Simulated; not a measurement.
# C4H8OSi: molecular dynamics, part 2 of 2

The plan is to follow the molecule's vibrations and see whether its bonds hold. The start is relaxed first. Runs: 40 steps of 2.5 fs under a Langevin thermostat at 500 K; 40 steps of 4 fs under a Langevin thermostat at 700 K; 66 steps of 0.5 fs under a Langevin thermostat at 300 K. SMILES of the start: COC=C=C[SiH3].

RKS B3LYP-D4/STO-3G.

**6. Frames from the trajectory**

Extended XYZ, with forces in eV/Å:

```xyz
14
time_fs=15.0 T=254 dE=0.5614
C    -0.407   -2.765    1.434   -1.248   -0.447    0.857
O    -0.461   -1.296    1.234    0.388    0.239   -0.761
C     0.006   -0.869   -0.081   -0.175   -1.704   -1.220
C     0.641    0.287   -0.260   -0.466    0.106   -0.505
C     1.019    1.485   -0.672   -2.742   -1.465    0.535
Si   -0.178    2.839   -1.052   -0.362    0.971    1.639
H    -0.709   -2.862    2.552    0.116   -0.147   -1.902
H    -1.151   -3.324    0.735    1.137    0.733    1.161
H     0.609   -3.226    1.361   -0.146    0.294   -0.377
H    -0.178   -1.560   -1.040    0.302    1.289    2.368
H     2.027    1.693   -0.748    3.268    0.687   -0.245
H     0.066    3.445   -2.320    0.134    0.147   -0.474
H    -1.516    2.308   -0.983   -0.073    0.020   -0.126
H    -0.035    3.878    0.018   -0.131   -0.722   -0.950
14
time_fs=27.5 T=238 dE=0.5769
C    -0.376   -2.715    1.465    1.993   -0.061   -2.116
O    -0.483   -1.272    1.224    0.177    1.190    0.402
C     0.012   -0.856   -0.072    0.755    1.804    3.749
C     0.656    0.285   -0.277    0.624    1.255   -0.929
C     1.079    1.474   -0.731    0.293   -0.526    0.551
Si   -0.239    2.817   -1.061    0.996    0.720    0.268
H    -0.633   -2.893    2.482   -0.222   -0.032    1.922
H    -1.094   -3.274    0.873   -0.612   -0.567   -0.849
H     0.665   -3.133    1.248   -1.040    0.448    0.337
H    -0.217   -1.492   -0.835   -0.809   -2.649   -3.355
H     2.208    1.728   -0.864   -2.018   -0.558    0.294
H    -0.022    3.382   -2.368    0.120   -0.013   -0.165
H    -1.583    2.289   -1.079    0.069   -0.100    0.353
H    -0.053    3.951   -0.114   -0.324   -0.911   -0.461
14
time_fs=42.5 T=283 dE=0.4833
C    -0.321   -2.646    1.429    0.504   -0.816   -0.496
O    -0.510   -1.168    1.263    1.023   -0.745   -1.210
C     0.051   -0.849   -0.055   -2.131   -3.539   -0.959
C     0.658    0.248   -0.362    0.697    2.960   -0.510
C     1.009    1.472   -0.742    0.196   -1.353    0.381
Si   -0.260    2.778   -1.088   -0.625   -0.761   -1.513
H    -0.603   -2.824    2.486    0.188   -0.228    0.026
H    -1.032   -3.279    0.774    0.974    1.006    0.604
H     0.779   -3.002    1.239   -1.948    0.699    0.391
H    -0.190   -1.627   -0.921    0.461    1.459    1.932
H     2.080    1.658   -0.857    0.350    0.399    0.018
H    -0.068    3.299   -2.474   -0.264   -0.299    1.060
H    -1.551    2.118   -0.902    0.294    0.307   -0.348
H    -0.215    3.821   -0.145    0.280    0.909    0.624
14
time_fs=57.5 T=238 dE=0.5232
C    -0.294   -2.561    1.448   -0.592    0.481   -0.694
O    -0.468   -1.096    1.241   -0.682   -0.537    1.186
C     0.001   -0.864   -0.067   -0.272   -2.700   -2.552
C     0.624    0.231   -0.412    1.462    3.099   -0.657
C     1.020    1.478   -0.728   -3.743   -2.764    0.398
Si   -0.292    2.736   -1.105   -0.537    0.213   -0.371
H    -0.568   -2.878    2.460   -0.488    0.228    0.333
H    -0.850   -3.117    0.660   -0.166   -0.128    0.406
H     0.749   -2.768    1.301    1.523   -0.695   -0.034
H    -0.145   -1.766   -0.840    0.262    2.110    1.608
H     1.997    1.826   -0.674    2.867    0.463    0.072
H    -0.196    3.262   -2.449    0.135   -0.098   -0.061
H    -1.625    2.159   -0.967    0.408    0.177    0.142
H    -0.078    3.852   -0.224   -0.176    0.153    0.224
14
time_fs=72.5 T=245 dE=0.3363
C    -0.248   -2.509    1.503   -2.256    0.346    1.894
O    -0.457   -1.076    1.241    0.672    0.054   -1.420
C    -0.021   -0.851   -0.151   -0.352   -0.545    1.857
C     0.608    0.248   -0.448    0.407    1.031   -0.303
C     1.017    1.466   -0.707    0.440    0.203   -0.076
Si   -0.331    2.733   -1.137    1.095    0.807    2.221
H    -0.693   -2.618    2.536    0.318   -0.304   -0.745
H    -0.831   -3.133    0.808   -0.072   -0.301   -0.270
H     0.766   -2.870    1.558    1.415   -0.056   -0.263
H    -0.197   -1.655   -0.855   -0.242   -0.703   -0.563
H     2.130    1.669   -0.651   -1.172    0.222   -0.246
H    -0.190    3.137   -2.476    0.025    0.387   -1.045
H    -1.634    2.195   -0.884   -0.211   -0.330   -0.117
H    -0.177    3.900   -0.210   -0.067   -0.811   -0.925
14
time_fs=85.0 T=204 dE=0.5493
C    -0.271   -2.484    1.624    1.889   -0.005   -2.163
O    -0.426   -1.084    1.182   -0.826    0.231    1.414
C    -0.025   -0.882   -0.153   -0.795   -1.953   -2.167
C     0.605    0.235   -0.477    0.941    2.769   -0.622
C     0.958    1.520   -0.732   -0.662   -2.908    0.281
Si   -0.337    2.744   -1.141   -0.393    1.132    0.374
H    -0.657   -2.613    2.620   -0.371    0.236    1.222
H    -0.793   -3.189    0.951   -0.168   -0.136   -0.182
H     0.834   -2.720    1.572   -0.780   -0.262    0.426
H    -0.394   -1.687   -0.959    1.030    1.741    1.755
H     1.979    1.845   -0.903    0.851   -0.291    0.188
H    -0.288    3.051   -2.526    0.285    0.272   -0.712
H    -1.560    2.039   -0.992   -0.773    0.105    0.465
H    -0.205    4.028   -0.404   -0.227   -0.932   -0.277
14
time_fs=100.0 T=230 dE=0.5729
C    -0.231   -2.473    1.677   -1.030    0.588   -1.208
O    -0.421   -1.075    1.203    0.357   -0.242   -0.834
C    -0.001   -0.879   -0.185   -1.311   -4.113   -0.515
C     0.581    0.224   -0.515    1.167    3.135   -0.632
C     0.962    1.471   -0.781   -3.930   -1.576    0.322
Si   -0.387    2.761   -1.160    0.915   -0.255   -1.208
H    -0.676   -2.407    2.651   -0.361   -0.266    1.520
H    -0.818   -3.224    1.109    0.031    0.102   -0.334
H     0.790   -2.831    1.761    1.033    0.041   -0.073
H    -0.219   -1.719   -1.002    0.321    1.615    2.050
H     1.978    1.682   -0.816    2.809    0.942   -0.189
H    -0.230    3.061   -2.620   -0.418   -0.106    1.176
H    -1.718    2.332   -0.806    0.065   -0.392   -0.253
H    -0.199    3.949   -0.396    0.353    0.528    0.179
```

On run 1: Against a set 500 K the second half averages 208 K with a spread of 28 K; 38 meV/atom has gone into potential energy, and a thermostat that acts over some 1000 fs has not made it up in 100 fs. A step of 2.5 fs is long for atoms as light as 1 u, and this run prints no conserved energy by which to check it. The bonding pattern survives the run.

**7. Run 2**

40 steps of 4 fs under a Langevin thermostat at 700 K, starting from the last frame of an earlier run, with new velocities.

File input.yaml:

```yaml
crystal:
  periodic: [false, false, false]
  atoms:
    - { symbol: C, position_ang: [-0.231376, -2.473126, 1.677392] }
    - { symbol: O, position_ang: [-0.421523, -1.07512, 1.203381] }
    - { symbol: C, position_ang: [-0.00064, -0.878658, -0.184793] }
    - { symbol: C, position_ang: [0.581358, 0.224302, -0.515411] }
    - { symbol: C, position_ang: [0.962243, 1.471111, -0.780688] }
    - { symbol: Si, position_ang: [-0.386888, 2.761427, -1.16009] }
    - { symbol: H, position_ang: [-0.676017, -2.406637, 2.651287] }
    - { symbol: H, position_ang: [-0.817466, -3.223866, 1.109293] }
    - { symbol: H, position_ang: [0.790505, -2.831296, 1.761393] }
    - { symbol: H, position_ang: [-0.218936, -1.71855, -1.002102] }
    - { symbol: H, position_ang: [1.978199, 1.681927, -0.816298] }
    - { symbol: H, position_ang: [-0.229737, 3.061061, -2.620112] }
    - { symbol: H, position_ang: [-1.718253, 2.331578, -0.805912] }
    - { symbol: H, position_ang: [-0.198824, 3.948989, -0.395759] }
basis:
  gaussian: { orbitals: STO-3G }
hamiltonian:
  xc: b3lyp
  dispersion: d4
md:
  timestep: 4.0
  n_steps: 40
  ensemble: nvt_langevin
  temperature: 700.0
  initial_velocities: maxwell_boltzmann
  seed: 959039
  friction: 0.001
scf:
  lower_state_search: "off"
```

On the command line:

```console
$ dft run input.yaml --threads 1 --pin off --max-ram 2048MiB --backend cpu --events-out ev --progress --plain --runs-dir out
```

Output, shortened:

```text
Warning: RAYON_NUM_THREADS=1 ignored (pool sized by the plan → 1); use --threads N
[...]
Functional definition: B3LYP
[...]
615 factors; integrals over basis functions are off by at most 1.7e-5 eV
[...]
mean field -14029.16946912 eV, -515.5624686777 hartree, gradient 6.0e-6 eV, S^2 0.000000; 0 other end points of the search recorded, 0 dependent functions left out
[...]
reference -14029.16970816 eV, -515.5624774621 hartree; 27, 27 occupied and 15, 15 virtual orbitals, 615 factors
[...]
Atom 10 at    93.471822    27.181348    17.712065 Å, force    -0.000094    -0.000039    -0.000022 eV/Å
Atom 11 at     2.831684    -0.349811     0.788376 Å, force     0.111470     0.087391     0.016874 eV/Å
Atom 12 at   -35.971162   -12.905368     9.497396 Å, force     0.000152     0.000049     0.000015 eV/Å
Atom 13 at    74.216709     4.261460   -18.152742 Å, force     0.001071    -0.001177    -0.000370 eV/Å
Dipole moment:     1.644282   237.004651   167.688542 e Å
Checks for a lower state left out: stability, starts, cluster_reference, orbital_swaps, neighbouring_geometries, increment
```

It took 16 min on 1 thread of Arm Neoverse N1, shared host; peak memory 0.12 GiB.

**8. Frames and traces**

The trajectory, every 2 steps (energies from step 0):

| time (fs) | T (K) | potential energy change (meV/atom) |
| --- | --- | --- |
| 0.0 | 650 | 0.0 |
| 8.0 | 6623 | 766.0 |
| 16.0 | 15152868 | 14082.7 |
| 24.0 | 59682686 | 4144.8 |
| 32.0 | 58744170 | 4428.2 |
| 40.0 | 57803251 | 4964.2 |
| 48.0 | 56879311 | 5432.8 |
| 56.0 | 55975842 | 5502.0 |
| 64.0 | 55102290 | 5484.2 |
| 72.0 | 54244178 | 5800.7 |
| 80.0 | 53398640 | 5937.5 |
| 88.0 | 52544206 | 6017.4 |
| 96.0 | 51708308 | 6304.5 |
| 104.0 | 50890606 | 6324.4 |
| 112.0 | 50088733 | 6294.7 |
| 120.0 | 49290471 | 6315.2 |
| 128.0 | 48512971 | 6339.5 |
| 136.0 | 47743620 | 6357.6 |
| 144.0 | 46993215 | 6361.7 |
| 152.0 | 46255934 | 6340.4 |
| 160.0 | 45528667 | 6308.0 |

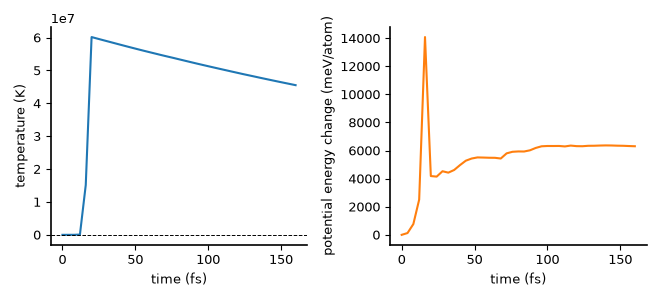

Traces against time; each panel has its own scale. The dashed line is the set temperature.

Bonds that form or break, judged by distance (formed within 1.15 times the sum of covalent radii and held on average over 12 fs, broken when stretched by half; pairs already stretched at the start don't count as bonds):

| time (fs) | bond | event |
| --- | --- | --- |
| 12.0 | C1–H7 | breaks |
| 12.0 | C1–H9 | breaks |
| 12.0 | C5–H11 | breaks |
| 16.0 | C1–H8 | breaks |
| 20.0 | C1–O2 | breaks |
| 20.0 | O2–C3 | breaks |
| 20.0 | C3–C4 | breaks |
| 20.0 | C3–H10 | breaks |
| 20.0 | Si6–H13 | breaks |
| 24.0 | O2–C4 | forms |
| 28.0 | O2–C5 | forms |
| 32.0 | O2–C4 | breaks |
| 40.0 | C4–C5 | breaks |
| 44.0 | O2–C5 | breaks |

2 more events follow.

On run 2: The run blows up, reaching 60163729 K, so it describes no real motion.

**9. Run 3**

66 steps of 0.5 fs under a Langevin thermostat at 300 K, from the relaxed start.

File input.yaml:

```yaml
crystal:
  periodic: [false, false, false]
  atoms:
    - { symbol: C, position_ang: [-0.43141, -2.76631, 1.367208] }
    - { symbol: O, position_ang: [-0.43785, -1.295069, 1.243645] }
    - { symbol: C, position_ang: [0.037896, -0.939068, -0.066884] }
    - { symbol: C, position_ang: [0.555772, 0.252868, -0.312744] }
    - { symbol: C, position_ang: [0.98795, 1.462603, -0.582295] }
    - { symbol: Si, position_ang: [-0.13189, 2.894748, -1.028386] }
    - { symbol: H, position_ang: [-0.906161, -2.995579, 2.33985] }
    - { symbol: H, position_ang: [-1.01215, -3.256379, 0.556883] }
    - { symbol: H, position_ang: [0.598924, -3.18166, 1.363828] }
    - { symbol: H, position_ang: [-0.094812, -1.691554, -0.866937] }
    - { symbol: H, position_ang: [2.073212, 1.661998, -0.547221] }
    - { symbol: H, position_ang: [0.253351, 3.431305, -2.315293] }
    - { symbol: H, position_ang: [-1.504178, 2.449988, -1.082745] }
    - { symbol: H, position_ang: [-0.001656, 3.942909, -0.039909] }
basis:
  gaussian: { orbitals: STO-3G }
hamiltonian:
  xc: b3lyp
  dispersion: d4
md:
  timestep: 0.5
  n_steps: 66
  ensemble: nvt_langevin
  temperature: 300.0
  initial_velocities: maxwell_boltzmann
  seed: 878764
  friction: 0.01
scf:
  lower_state_search: "off"
```

On the command line:

```console
$ dft run input.yaml --threads 1 --pin off --max-ram 2048MiB --backend cpu --events-out ev --progress --plain --runs-dir out
```

Output, shortened:

```text
Warning: RAYON_NUM_THREADS=1 ignored (pool sized by the plan → 1); use --threads N
[...]
[... 1 set-up line as earlier in the session ...]
[...]
616 factors; integrals over basis functions are off by at most 1.5e-5 eV
[...]
mean field -14029.74709368 eV, -515.5836959886 hartree, gradient 5.1e-6 eV, S^2 0.000000; 0 other end points of the search recorded, 0 dependent functions left out
[...]
reference -14029.74733239 eV, -515.5837047611 hartree; 27, 27 occupied and 15, 15 virtual orbitals, 616 factors
[...]
md step    28: t =    14.00 fs  T =   208.8 K  F+E_penalty+E_count = -14030.04404046 eV  E_kin = 0.377837 eV  (22 SCF iters, 3 dispersion substeps)
md step    29: t =    14.50 fs  T =   203.4 K  F+E_penalty+E_count = -14030.03754524 eV  E_kin = 0.368039 eV  (22 SCF iters, 3 dispersion substeps)
md step    30: t =    15.00 fs  T =   202.0 K  F+E_penalty+E_count = -14030.02130081 eV  E_kin = 0.365512 eV  (22 SCF iters, 3 dispersion substeps)
```

**10. More of the same log: dynamics from the start**

The log, continued, shortened:

```text
md step    31: t =    15.50 fs  T =   192.5 K  F+E_penalty+E_count = -14029.99742955 eV  E_kin = 0.348387 eV  (22 SCF iters, 3 dispersion substeps)
[...]
md step    40: t =    20.00 fs  T =   164.0 K  F+E_penalty+E_count = -14029.95236821 eV  E_kin = 0.296749 eV  (22 SCF iters, 3 dispersion substeps)
[...]
Atom 11 at    -0.009708     3.375110    -2.356411 Å, force     0.360528     0.021491     0.336251 eV/Å
Atom 12 at    -1.649052     2.348416    -1.091405 Å, force     1.261370     0.200411     0.373026 eV/Å
Atom 13 at    -0.093882     3.874200     0.030364 Å, force    -0.254750    -0.350505    -0.813277 eV/Å
Dipole moment:     0.094892    -0.179573    -0.091519 e Å
Checks for a lower state left out: stability, starts, cluster_reference, orbital_swaps, neighbouring_geometries, increment
```

It took 4 min on 1 thread of Arm Neoverse N1, shared host; peak memory 0.1 GiB.

**11. The trajectory**

One step in 4; energies are changes from step 0:

| time (fs) | T (K) | potential energy change (meV/atom) |
| --- | --- | --- |
| 0.0 | 279 | 0.0 |
| 2.0 | 207 | 7.1 |
| 4.0 | 169 | 12.0 |
| 6.0 | 143 | 15.5 |
| 8.0 | 123 | 18.5 |
| 10.0 | 180 | 12.5 |
| 12.0 | 214 | 10.9 |
| 14.0 | 209 | 9.5 |
| 16.0 | 176 | 14.6 |
| 18.0 | 159 | 17.6 |
| 20.0 | 164 | 16.0 |
| 22.0 | 145 | 19.6 |
| 24.0 | 153 | 18.9 |
| 26.0 | 147 | 19.3 |
| 28.0 | 174 | 17.0 |
| 30.0 | 253 | 10.0 |
| 32.0 | 218 | 14.6 |
| 33.0 | 179 | 19.4 |

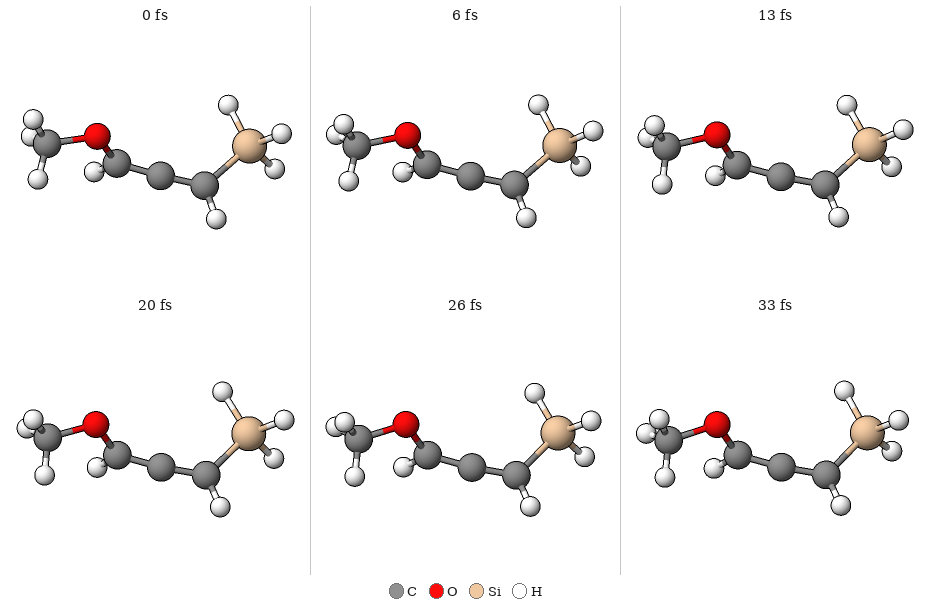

The system at six times, viewed from a chosen angle. Sticks join atoms within a bonding distance in each frame.

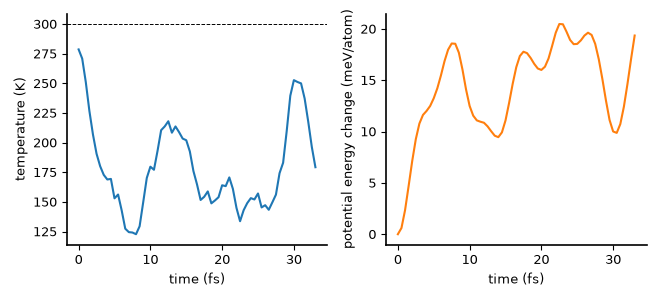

Time series of the run, each on its own scale. The dashed line is the set temperature.

**12. Snapshots as a file**

Positions (Å) and forces (eV/Å):

```xyz
14
time_fs=4.5 T=169 dE=0.1749
C    -0.395   -2.778    1.359    0.054    0.317    1.612
O    -0.467   -1.285    1.224    0.221   -0.968   -0.126
C     0.060   -0.936   -0.081   -0.831   -1.126    0.683
C     0.561    0.249   -0.306    0.290    0.838   -0.451
C     0.977    1.464   -0.569    0.102    0.260    0.113
Si   -0.141    2.903   -1.020   -0.255   -0.922   -1.192
H    -0.773   -3.005    2.383   -0.280    0.319   -0.227
H    -1.039   -3.347    0.658    0.289    0.195   -0.396
H     0.648   -3.174    1.409   -0.138    0.192   -0.781
H    -0.100   -1.725   -0.836    0.226    0.167   -0.361
H     2.059    1.671   -0.511    0.042    0.035   -0.003
H     0.159    3.352   -2.367    0.301    0.160    0.261
H    -1.504    2.468   -1.119   -0.257   -0.196    0.269
H    -0.064    3.958   -0.088    0.234    0.729    0.599
14
time_fs=9.5 T=170 dE=0.1974
C    -0.354   -2.785    1.374   -1.006    0.835    0.367
O    -0.488   -1.282    1.207    0.415   -1.347   -0.150
C     0.075   -0.942   -0.080   -0.324    0.280    0.283
C     0.577    0.265   -0.301   -0.687   -1.557    0.082
C     0.967    1.472   -0.558    0.565    1.489   -0.021
Si   -0.157    2.904   -1.014   -1.116    0.285    0.495
H    -0.717   -2.973    2.404   -0.011   -0.023   -0.019
H    -1.019   -3.373    0.677    0.625    0.514    0.155
H     0.693   -3.132    1.328    0.183   -0.027   -0.319
H    -0.054   -1.710   -0.862    0.175    0.070   -0.215
H     2.042    1.702   -0.482    0.120    0.057   -0.009
H     0.110    3.316   -2.360    0.481    0.388   -0.177
H    -1.538    2.444   -1.116    0.342   -0.007    0.359
H    -0.122    4.048   -0.046    0.239   -0.957   -0.829
14
time_fs=14.0 T=209 dE=0.1323
C    -0.332   -2.780    1.398    0.371    1.260   -0.266
O    -0.508   -1.299    1.190    0.292   -0.549   -0.043
C     0.082   -0.936   -0.075   -0.191   -0.100   -0.397
C     0.589    0.266   -0.297   -0.064    0.348    0.138
C     0.973    1.497   -0.557    0.280    0.144    0.293
Si   -0.181    2.904   -1.011    0.327   -0.634   -1.111
H    -0.679   -2.972    2.435    0.388   -0.148   -0.164
H    -0.944   -3.344    0.693   -0.661   -0.406   -0.443
H     0.721   -3.074    1.191   -0.098   -0.077    0.653
H     0.018   -1.653   -0.928   -0.079   -0.052    0.431
H     2.048    1.757   -0.479   -0.142   -0.139    0.007
H     0.171    3.367   -2.349   -0.061    0.005    0.360
H    -1.509    2.404   -1.043   -0.619   -0.208   -0.029
H    -0.144    3.995   -0.109    0.258    0.555    0.572
14
time_fs=19.0 T=151 dE=0.2323
C    -0.303   -2.758    1.414   -0.626   -0.861   -2.040
O    -0.525   -1.321    1.177    0.158    0.712   -0.013
C     0.083   -0.927   -0.078    0.001    0.355    0.261
C     0.604    0.274   -0.291    0.169    1.058    0.262
C     0.990    1.520   -0.542   -0.790   -0.807    0.205
Si   -0.204    2.894   -1.016   -0.539   -0.339    0.744
H    -0.586   -3.008    2.455    0.129    0.166   -0.042
H    -0.941   -3.376    0.682    0.509    0.579    0.997
H     0.742   -3.024    1.172    0.250   -0.213    0.537
H     0.062   -1.616   -0.929   -0.241   -0.686   -0.145
H     2.048    1.790   -0.485    0.405   -0.038    0.114
H     0.241    3.417   -2.280   -0.349   -0.061   -0.382
H    -1.574    2.325   -0.939    0.867    0.528   -0.447
H    -0.133    4.027   -0.097    0.058   -0.392   -0.051
14
time_fs=23.5 T=149 dE=0.2762
C    -0.276   -2.746    1.398    1.304    0.039    1.087
O    -0.534   -1.331    1.166    0.232    1.402   -0.102
C     0.084   -0.921   -0.088    0.057   -0.023    0.066
C     0.617    0.288   -0.282   -0.291   -0.459    0.233
C     0.999    1.526   -0.531    0.206    0.020    0.146
Si   -0.222    2.876   -1.017    0.890    0.620    1.012
H    -0.491   -3.030    2.443   -0.312    0.602    0.257
H    -0.921   -3.346    0.796   -0.778   -1.258   -1.372
H     0.791   -3.006    1.263    0.017   -0.182   -0.433
H     0.060   -1.684   -0.903   -0.002    0.275    0.194
H     2.080    1.813   -0.443   -0.655   -0.253   -0.006
H     0.249    3.436   -2.261   -0.493   -0.217   -0.392
H    -1.553    2.334   -0.911   -0.101    0.082   -0.486
H    -0.115    4.019   -0.093   -0.073   -0.649   -0.205
14
time_fs=28.5 T=183 dE=0.2117
C    -0.238   -2.743    1.386   -0.760   -1.207    0.275
O    -0.531   -1.324    1.152    0.376    0.714   -0.076
C     0.083   -0.924   -0.103    0.246    0.566    0.695
C     0.629    0.291   -0.265   -0.583   -1.402   -0.149
C     1.009    1.523   -0.515   -1.241   -0.184   -0.155
Si   -0.232    2.857   -1.017    1.001   -0.379   -0.290
H    -0.494   -2.956    2.450   -0.141    0.260   -0.228
H    -0.923   -3.412    0.754    1.121    0.593    0.412
H     0.842   -3.020    1.293   -0.368    0.084   -0.477
H     0.068   -1.746   -0.840    0.202    0.348   -0.515
H     2.050    1.798   -0.387    0.703    0.281    0.082
H     0.148    3.427   -2.292   -0.205   -0.193   -0.093
H    -1.572    2.365   -0.982   -0.338   -0.227   -0.185
H    -0.106    3.902   -0.080   -0.012    0.745    0.704
14
time_fs=33.0 T=179 dE=0.2709
C    -0.210   -2.754    1.386   -0.073    1.591    0.422
O    -0.526   -1.305    1.137    0.256   -0.734    0.156
C     0.084   -0.924   -0.102    0.198   -0.267    0.131
C     0.625    0.272   -0.252    0.252    0.669   -0.566
C     1.004    1.516   -0.503    0.068   -0.449    0.102
Si   -0.235    2.840   -1.021   -0.963    0.190    0.417
H    -0.545   -2.860    2.424    0.078   -0.612    0.375
H    -0.759   -3.419    0.735   -0.915   -0.599   -0.718
H     0.849   -3.026    1.267    0.437    0.279    0.264
H     0.105   -1.728   -0.862    0.093    0.264   -0.276
H     2.071    1.821   -0.316   -0.797   -0.204   -0.204
H    -0.010    3.375   -2.356    0.360    0.021    0.336
H    -1.649    2.348   -1.091    1.261    0.200    0.373
H    -0.094    3.874    0.030   -0.255   -0.350   -0.813
```

On run 3: Against a set 300 K the second half averages 174 K with a spread of 35 K; 17 meV/atom has gone into potential energy, and a thermostat that acts over some 100 fs has not made it up in 33 fs. The bonding pattern survives the run.

**13. Results**

What follows sums up all 2 parts.

| quantity | value |
| --- | --- |
| relaxation of the start | 21 moves, 3.773 eV lower |
| run 1: length | 40 steps of 2.5 fs |
| run 1: temperature, first and last step | 464 and 230 K |
| run 1: temperature, second half | mean 208 K, from 156 to 251 K |
| run 1: potential energy, second half | +38 meV/atom from this run's first step |
| run 1: bonds formed or broken | 0 |
| run 2: length | 40 steps of 4 fs |
| run 2: temperature, first and last step | 650 and 45528667 K |
| run 2: temperature, second half | mean 49353481 K, from 45528667 to 53398640 K |
| run 2: potential energy, second half | +6272 meV/atom from this run's first step |
| run 2: bonds formed or broken | 16 |
| run 3: length | 66 steps of 0.5 fs |
| run 3: temperature, first and last step | 279 and 179 K |
| run 3: temperature, second half | mean 174 K, from 134 to 253 K |
| run 3: potential energy, second half | +17 meV/atom from this run's first step |
| run 3: bonds formed or broken | 0 |

Mean temperatures of the second halves: 208 K, none that means anything (unstable run), 174 K. Bonds changed in run 2 (an artefact of the unstable or too long step). 33 fs on 14 atoms is far too short and small for converged averages. The nuclei move classically, without zero-point motion, which matters most for hydrogen. In so small a basis the energies are only a sketch.
